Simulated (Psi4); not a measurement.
# TPSSh/6-31G(d) (spherical functions) run of VF5 (SMILES [F][V]([F])([F])([F])[F])

What is the energy change on altering one bond length of VF5 at TPSSh/6-31G* (spherical functions)? 

The results are computed with Psi4 1.11.

5 further runs of the same task are left out: 4 that didn't finish, 1 set aside as unsound or not needed.

### Step 1. Starting point

VF5 has 6 atoms, charge 0, and is taken as a singlet. SMILES: `[F][V]([F])([F])([F])[F]`. The coordinates come from a PBE0-D4/def2-TZVP relaxation.

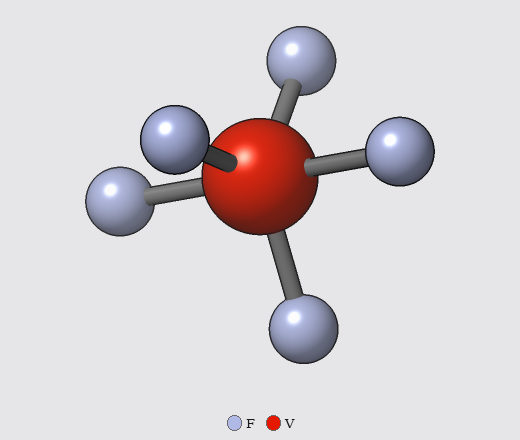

Viewed from a chosen angle; fluorine light blue, vanadium red.

### Step 2. The energy at TPSSh/6-31G(d) (spherical functions)

f5v.xyz reads:

```xyz
6
F5V
F     -0.651080    -1.248720     1.012120
V     -0.000010     0.000020     0.000010
F      1.531430    -0.721120     0.095680
F     -1.071000    -0.444330    -1.236940
F      0.651240     1.248360    -1.012470
F     -0.460570     1.165790     1.141590
```

run.py reads:

```python
import psi4

psi4.set_memory(2200000000)
psi4.set_num_threads(1)
psi4.core.set_output_file('psi4.out', False)

with open('f5v.xyz') as f:
    atoms = ''.join(f.readlines()[2:])
molecule = psi4.geometry('0 1\n' + atoms + 'symmetry c1')

psi4.set_options({
    'basis': '6-31G*',
    'reference': 'rks',
    'puream': True,
    'e_convergence': 1e-09,
    'd_convergence': 1e-08,
    'scf_type': 'pk',
    'dft_radial_points': 99,
    'dft_spherical_points': 590,
})

E, wfn = psi4.energy('TPSSH', return_wfn=True)
psi4.oeprop(wfn, 'LOWDIN_CHARGES', 'QUADRUPOLE', 'MAYER_INDICES')
print(f'TPSSH energy: {E:.10f} Eh')
```

Command:

```
$ python run.py
```

psi4.out:

```text
[...]
  Running in c1 symmetry.
[...]
  Nuclear repulsion =  482.341107113990120
[...]
  Multiplicity = 1
[...]
  Nalpha       = 34
  Nbeta        = 34
[...]
    Number of basis functions: 104
[...]
   @RKS iter   1: -1443.07024112250338   -1.12196e+00   8.88751e-03 DIIS/ADIIS
[...]
   @RKS iter  13: -1443.34157579123575   -2.61480e-11   4.43117e-09 DIIS
[...]
    Orbital Energies [Eh]
    ---------------------
    Doubly Occupied:
       1A   -196.929676     2A    -24.669281     3A    -24.669240
       4A    -24.669228     5A    -24.639171     6A    -24.639168
       7A    -22.415355     8A    -18.896507     9A    -18.896336
      10A    -18.896335    11A     -2.808007    12A     -1.842615
      13A     -1.842612    14A     -1.839035    15A     -1.191603
      16A     -1.175092    17A     -1.175060    18A     -1.162875
      19A     -1.140064    20A     -0.519390    21A     -0.512958
      22A     -0.512940    23A     -0.501292    24A     -0.501281
      25A     -0.480076    26A     -0.453010    27A     -0.453002
      28A     -0.451822    29A     -0.434022    30A     -0.405958
      31A     -0.405833    32A     -0.405830    33A     -0.391468
      34A     -0.391431
[...]
  @RKS Final Energy: -1443.34157579123575
   => Energetics <=
    Nuclear Repulsion Energy =            482.3411071139901196
    One-Electron Energy =               -2950.7320691215804800
    Two-Electron Energy =                1113.1488832350612483
    DFT Exchange-Correlation Energy =     -88.0994970187068560
    Empirical Dispersion Energy =           0.0000000000000000
    VV10 Nonlocal Energy =                  0.0000000000000000
    Total Energy =                      -1443.3415757912357549
[...]
 Multipole Moments:
 ------------------------------------------------------------------------------------
     Multipole            Electronic (a.u.)      Nuclear  (a.u.)        Total (a.u.)
 ------------------------------------------------------------------------------------
 L = 1.  Multiply by 2.5417464519 to convert [e a0] to [Debye]
 Dipole X            :         -0.0000934            0.0000195           -0.0000739
 Dipole Y            :          0.0002024           -0.0000335            0.0001689
 Dipole Z            :          0.0001513           -0.0000195            0.0001317
 Magnitude           :                                                    0.0002266
 L = 2.  Multiply by 1.3450342976 to convert [e a0^2] to [Debye ang]
 Quadrupole XX       :       -176.2159555          146.3142412          -29.9017143
 Quadrupole XY       :        -15.5481584           14.8035986           -0.7445598
[...]
```

Standard output:

```text
TPSSH energy: -1443.3415757912 Eh
```

It took 83 s on 1 thread of AMD EPYC 7R43 (Zen 3), shared host; peak memory 1.1 GiB.

### Step 3. The distorted shape: energy and gradient at TPSSh/6-31G(d) (spherical functions)

f5v.xyz reads:

```xyz
6
F5V
F     -1.110542    -1.032364     0.983417
V     -0.459472     0.216376    -0.028693
F      1.531430    -0.721120     0.095680
F     -1.530462    -0.227974    -1.265643
F      0.191778     1.464716    -1.041173
F     -0.920032     1.382146     1.112887
```

calc.py reads:

```python
import psi4

psi4.set_memory('2200 MB')
psi4.set_num_threads(1)
psi4.set_output_file('output.dat', False)

with open('f5v.xyz') as f:
    atoms = ''.join(f.readlines()[2:])
molecule = psi4.geometry('0 1\n' + atoms + 'symmetry c1\nno_reorient\nno_com')

psi4.set_options({
    'puream': True,
    'e_convergence': 1e-09,
    'd_convergence': 1e-08,
    'scf_type': 'pk',
    'dft_radial_points': 99,
    'dft_spherical_points': 590,
})

energy_value = psi4.gradient('tpssh/6-31G*')
print('gradient / Eh bohr^-1')
print(energy_value.np.round(6))
```

Command:

```
$ python calc.py
```

output.dat:

```text
[...]
  Running in c1 symmetry.
[...]
  Nuclear repulsion =  458.770774244144718
[...]
  Multiplicity = 1
[...]
  Nalpha       = 34
  Nbeta        = 34
[...]
    Number of basis functions: 104
[...]
   @RKS iter   1: -1442.92911027114496   -1.13923e+00   9.58191e-03 DIIS/ADIIS
[...]
   @RKS iter  17: -1443.27501012385983   -2.38742e-11   3.16147e-09 DIIS
[...]
    Orbital Energies [Eh]
    ---------------------
    Doubly Occupied:
       1A   -196.958441     2A    -24.694707     3A    -24.694663
       4A    -24.665766     5A    -24.665760     6A    -24.587366
       7A    -22.438691     8A    -18.920905     9A    -18.920556
      10A    -18.919415    11A     -2.826789    12A     -1.863901
      13A     -1.859501    14A     -1.849694    15A     -1.208733
      16A     -1.197373    17A     -1.185584    18A     -1.162484
      19A     -1.072396    20A     -0.539467    21A     -0.522626
      22A     -0.522449    23A     -0.512889    24A     -0.500367
      25A     -0.485381    26A     -0.464820    27A     -0.450134
      28A     -0.434725    29A     -0.431094    30A     -0.423780
      31A     -0.413441    32A     -0.378332    33A     -0.340316
      34A     -0.335690
[...]
  @RKS Final Energy: -1443.27501012385983
   => Energetics <=
    Nuclear Repulsion Energy =            458.7707742441447181
    One-Electron Energy =               -2903.2676738312948146
    Two-Electron Energy =                1089.2097049014703316
    DFT Exchange-Correlation Energy =     -87.9878154381801210
    Empirical Dispersion Energy =           0.0000000000000000
    VV10 Nonlocal Energy =                  0.0000000000000000
    Total Energy =                      -1443.2750101238598290
[...]
 Multipole Moments:
 ------------------------------------------------------------------------------------
     Multipole            Electronic (a.u.)      Nuclear  (a.u.)        Total (a.u.)
 ------------------------------------------------------------------------------------
 L = 1.  Multiply by 2.5417464519 to convert [e a0] to [Debye]
 Dipole X            :         50.5292949          -51.2272778           -0.6979830
 Dipole Y            :        -23.7940831           24.1228907            0.3288076
 Dipole Z            :          3.1566494           -3.2001132           -0.0434639
 Magnitude           :                                                    0.7727766
[...]
  -Total Gradient:
     Atom            X                  Y                   Z
    ------   -----------------  -----------------  -----------------
       1       -0.012144987542    -0.004584320131     0.006209474974
       2       -0.064273535656     0.030278437963    -0.004004612482
       3        0.080603772459    -0.037953896174     0.005037601392
       4       -0.001452162925    -0.002783869178    -0.004366237921
       5       -0.003520676812     0.011951522643    -0.007196824052
       6        0.000781429261     0.003095148292     0.004320358972
[...]
```

On the terminal:

```text
gradient / Eh bohr^-1
[[-0.012145 -0.004584  0.006209]
 [-0.064274  0.030278 -0.004005]
 [ 0.080604 -0.037954  0.005038]
 [-0.001452 -0.002784 -0.004366]
 [-0.003521  0.011952 -0.007197]
 [ 0.000781  0.003095  0.00432 ]]
```

Run time: 2.2 min. Hardware: 1 thread of AMD EPYC 7R43 (Zen 3), shared host; peak memory 1.1 GiB.

### Step 4. Summary of results

At TPSSh/6-31G* (spherical functions):

```
                                                         quantity           value
                                        first shape: total energy  -1443.34158 Eh
                                       first shape: dipole moment          0.00 D
                                         first shape: HOMO energy       -10.65 eV
                                         first shape: LUMO energy        -5.70 eV
                                       first shape: HOMO–LUMO gap         4.96 eV
                                    distorted shape: total energy  -1443.27501 Eh
                                   distorted shape: dipole moment          1.96 D
                                     distorted shape: HOMO energy        -9.13 eV
                                     distorted shape: LUMO energy        -6.45 eV
                                   distorted shape: HOMO–LUMO gap         2.68 eV
                        distorted shape: largest force on an atom      4.589 eV/Å
energy change with the V2–F3 bond stretched from 1.695 to 2.204 Å        1.811 eV
```

**Reading.** With the V2–F3 bond stretched from 1.695 to 2.204 Å the energy rises by 1.81 eV (42 kcal/mol). The first shape isn't relaxed at this level, so the change isn't measured from a minimum.
